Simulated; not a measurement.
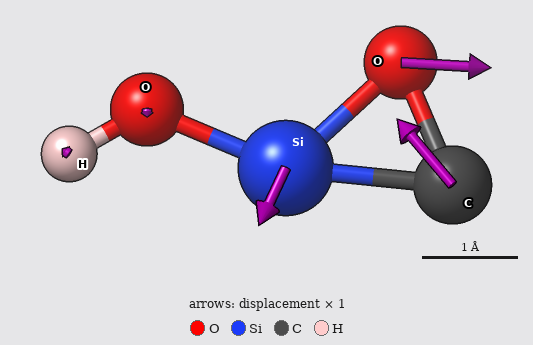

A relaxation of CHO2Si (multiplicity 2). The starting structure is drawn; purple arrows show the displacements, at their true length. The two geometries are superimposed by the best rigid fit.

A ball-and-stick model, seen at a tilt.

The run was meant to prepare an end point of a later path (hydrogen shift) calculation, from a guessed geometry; whether the relaxed structure still is that end point isn't judged here.

Method: UKS CAM-B3LYP/def2-SVP.

Input file:
```yaml
crystal:
  periodic: [false, false, false]
  atoms:
    - { symbol: O, position_ang: [-0.43287, 1.23006, -0.30848] }
    - { symbol: Si, position_ang: [-0.17435, -0.33624, -0.09448] }
    - { symbol: C, position_ang: [0.55149, -1.8702, 0.40228] }
    - { symbol: O, position_ang: [1.23332, -0.62534, 0.77446] }
    - { symbol: H, position_ang: [-1.17758, 1.60173, -0.77378] }
magnetization:
  spin_polarized: true
  initial_magnetization: 1
basis:
  gaussian: { orbitals: def2-SVP }
hamiltonian:
  xc: cam_b3lyp
relax:
  f_tol: 0.02
  max_steps: 50
```

Launched with:
```bash
dft run input.yaml --threads 2 --pin off --max-ram 3072MiB --backend cpu --events-out ev --progress --plain --runs-dir out
```

**What happened in the run?**

O4 moves most after the best rigid fit: 0.97 Å. By element the largest moves are O 0.97 Å, C 0.95 Å, Si 0.71 Å, H 0.10 Å. Near-neighbour distances that change, for instance: Si2–O4 1.679 → 3.021 Å, C3–O4 1.467 → 1.151 Å, Si2–C3 1.768 → 1.882 Å, O1–Si2 1.602 → 1.684 Å. Bonds break: Si2–O4 (1.68 → 3.02 Å). Among the angles between lasting bonds that change: Si2–C3–O4 61.7° → 169.1°, O1–Si2–C3 162.2° → 94.5°, Si2–O1–H5 124.9° → 113.8°. After 40 accepted moves (46 points after the start) the energy has fallen by 3.601 eV. The largest force component goes from 1.4 to 0.0063 eV/Å. The line search rejected the trial steps at points 16, 23, 31, 36, 43, 45 of the run, counted from 0. The forces were under the threshold at step 9 (counted from 0), but the run went on from there.

Timing: the CAM-B3LYP/def2-SVP relaxation behind this (5 atoms in its input) took 35 s of wall time on 2 threads of AMD EPYC 9R45 (Zen 5), with a peak memory of 0.2 GiB. The host was shared with other jobs. The program was a development build.
